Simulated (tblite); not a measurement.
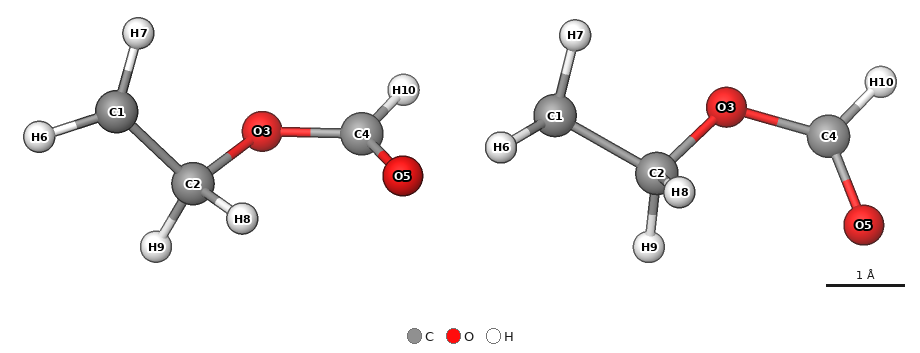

Two geometries of C3H5O2 (multiplicity 2), drawn at one scale. One is the start of a relaxation, the other its converged end. Style: ball-and-stick. Shown at a tilt.

The calculation used GFN2-xTB geometry optimisation, gas phase (tblite). 

### Which one is relaxed?

The left one is the relaxed one. O5 moves most after the best rigid fit: 0.98 Å. By element the largest moves are O 0.98 Å, H 0.59 Å, C 0.43 Å. Near-neighbour distances that change, for instance: O3–C4 1.393 → 1.317 Å, C4–O5 1.270 → 1.196 Å, C2–O3 1.390 → 1.443 Å, C1–C2 1.517 → 1.464 Å. Among the angles between lasting bonds that change: C2–C1–H7 106.1° → 119.8°, H6–C1–H7 106.9° → 119.7°, O3–C4–H10 119.5° → 108.6°. Groups turn about C2–O3 by about 60°. After 115 geometry steps the energy has fallen by 0.844 eV. Cost: 0.39 s on 1 thread of Arm Neoverse V1 (shared host).
